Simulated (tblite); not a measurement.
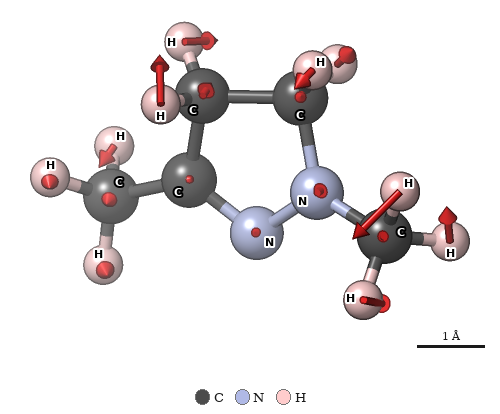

A relaxation of C5H10N2. The starting structure is drawn; red arrows show the displacements, at their true length. The two geometries are superimposed by the best rigid fit.

Style: ball-and-stick. Shown at a tilt.

Method: GFN2-xTB geometry optimisation, gas phase (tblite 0.8.0). 

What did the optimiser do to the structure, and how much energy did it gain?

Answer. An H atom moves most after the best rigid fit: 1.04 Å. By element the largest moves are H 1.04 Å, C 0.39 Å, N 0.30 Å. Among the contacts that change: C–C 1.488 → 1.533 Å, C–H 1.127 → 1.090 Å, C–N 1.307 → 1.272 Å, N–N 1.394 → 1.359 Å. Among the angles between lasting bonds that change: N–N–C 128.0° → 116.1°, H–C–H 115.9° → 108.3°, C–N–C 125.1° → 118.1°. Among other motions, torsion angles change about C–C by about 40°, C–C by about 25°. Over 96 geometry steps the energy falls by 82.5 kJ/mol. The run took 0.52 s on 1 thread of Arm Neoverse V1, with other jobs on the host.
